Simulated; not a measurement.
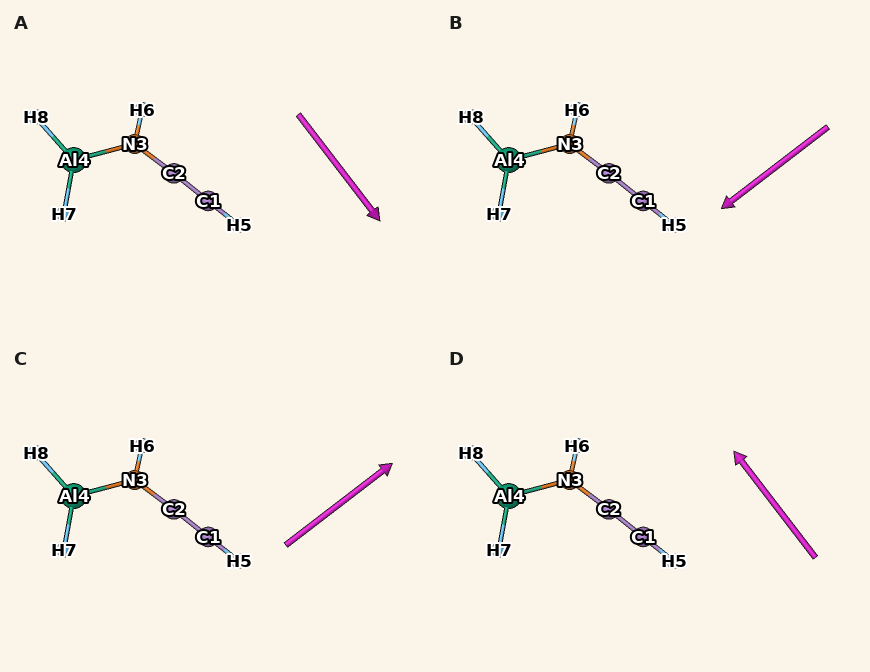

The same molecule four times, each with an arrow. Computed geometry: PBE0-D4/def2-TZVP optimisation. No frequency run is at hand to confirm it as a minimum. Properties computed with RKS PBE0-D4/def2-TZVP.

> Which arrow points along the dipole moment, from the negative to the positive end?

D. The dipole moment is 1.36 D; it points from the side of H5 to the side of H8 (the outermost atoms at the two ends).

Timing: the PBE0-D4/def2-TZVP run behind this (8 atoms in its input) took 23 s of wall time on 2 threads of Intel Xeon Platinum 8259CL. The host was shared, and the program was a development build.
